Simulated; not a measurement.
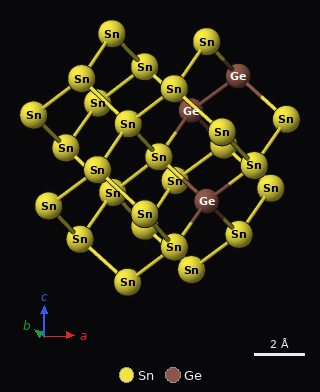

Starting structure of crystalline Sn60Ge4 (a generated structure, set up in P1). A ball-and-stick model of the atoms within 5.8 Å of the atom that moves most (axes of the cell of the calculation (origin shifted)), seen slightly off an axis.

Method: DFT, PBEsol, PAW, plane waves.

(plane-wave cutoff 420 eV; k-point mesh 1 × 1 × 1; mesh shifted by (0.25, 0.25, 0.25); no spin polarisation; cell relaxed at fixed shape; force threshold 0.03 eV/Å; at most 80 steps)

```
Sn Ge
1.0
    12.97534    0.00000    0.00000
     0.00000   12.97534    0.00000
     0.00000    0.00000   12.97534
Sn Ge
60 4
Direct
  0.00409 0.99984 0.99941
  0.00103 0.00178 0.50194
  0.00073 0.49989 0.00247
  0.99900 0.49763 0.50038
  0.50149 0.00008 0.99982
  0.50179 0.00025 0.50011
  0.50131 0.49989 0.99875
  0.49893 0.49776 0.50123
  0.12512 0.12201 0.12442
  0.12389 0.12542 0.62643
  0.12541 0.62400 0.12382
  0.12398 0.62426 0.62670
  0.62748 0.12502 0.12544
  0.62669 0.12390 0.62683
  0.62632 0.62503 0.12435
  0.62334 0.62236 0.62526
  0.24693 0.24832 0.00104
  0.25306 0.25023 0.49735
  0.24935 0.74976 0.00127
  0.24959 0.74976 0.49939
  0.75175 0.24981 0.00168
  0.75046 0.24888 0.49893
  0.75239 0.75294 0.00378
  0.74990 0.75330 0.50180
  0.37551 0.37751 0.62672
  0.37472 0.87305 0.12516
  0.37500 0.87603 0.62564
  0.87426 0.37644 0.12505
  0.87201 0.37599 0.62718
  0.87263 0.87531 0.12347
  0.87341 0.87685 0.61988
  0.24775 0.00059 0.24739
  0.24814 0.00069 0.75022
  0.25052 0.49995 0.25067
  0.25082 0.49857 0.74998
  0.75131 0.00036 0.24872
  0.75091 0.99727 0.74861
  0.75361 0.49897 0.24878
  0.74775 0.49999 0.75162
  0.37501 0.12794 0.37543
  0.37482 0.62734 0.37693
  0.37143 0.62527 0.87407
  0.87568 0.12558 0.37601
  0.87303 0.12336 0.87267
  0.87479 0.62455 0.37718
  0.87667 0.62607 0.87259
  0.00165 0.24708 0.25323
  0.99697 0.24890 0.74828
  0.99995 0.74985 0.25031
  0.50147 0.25032 0.75056
  0.50140 0.75152 0.25016
  0.49934 0.75213 0.75118
  0.12260 0.37666 0.37411
  0.12495 0.37570 0.87536
  0.12727 0.87452 0.37622
  0.12940 0.87212 0.87419
  0.62361 0.37618 0.37505
  0.62682 0.37566 0.87605
  0.62411 0.87364 0.37214
  0.62280 0.87398 0.87757
  0.37361 0.37508 0.12655
  0.37383 0.12228 0.87505
  0.99863 0.74928 0.74970
  0.49895 0.24938 0.24863
```

What does the optimiser find from here?

The atom that moves furthest relative to the cell is Sn17 (0.21 Å roughly along +a). Largest moves by element: Sn 0.21 Å, Ge 0.14 Å. The volume changes by −0.2 %, with a = b = c 12.975 → 12.966 Å (−0.1 %). Some distances before and after: Ge61–Ge64 2.795 → 2.534 Å, Sn50–Ge62 2.848 → 2.683 Å, Sn7–Ge61 2.849 → 2.691 Å, Sn17–Ge62 2.839 → 2.694 Å. Bond angles that change, for instance: Sn9–Sn17–Sn54 111.1° → 105.0°, Ge61–Sn17–Ge62 109.2° → 113.0°, Sn3–Sn54–Sn17 108.6° → 112.2°. The space group stays P1 (No. 1). The energy falls by 20.8 meV per atom in 4 geometry steps. Largest force component: 1.1 eV/Å at the start, 0.025 eV/Å at the end. The pressure goes from 0.17 to −0.01 GPa. Cost: 14 s on 1 × NVIDIA GB300 Max-Q with 8 threads of Arm Neoverse-V2, peak memory 2.4 GiB.

Step by step:

```json
{"step": "0", "E − E(0), meV/atom": "0.00", "largest force component, eV/Å": "1.1087", "pressure, GPa": "0.17"}
{"step": "1", "E − E(0), meV/atom": "-16.98", "largest force component, eV/Å": "0.4603", "pressure, GPa": "-0.17"}
{"step": "2", "E − E(0), meV/atom": "-20.74", "largest force component, eV/Å": "0.1016", "pressure, GPa": "-0.01"}
{"step": "3", "E − E(0), meV/atom": "-20.83", "largest force component, eV/Å": "0.0252", "pressure, GPa": "-0.01"}
{"step": "4", "E − E(0), meV/atom": "-20.82", "largest force component, eV/Å": "0.0252", "pressure, GPa": "-0.01"}
```

After the run, drawn alike:

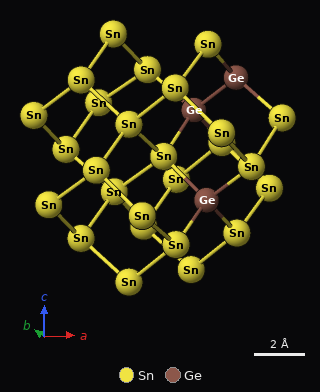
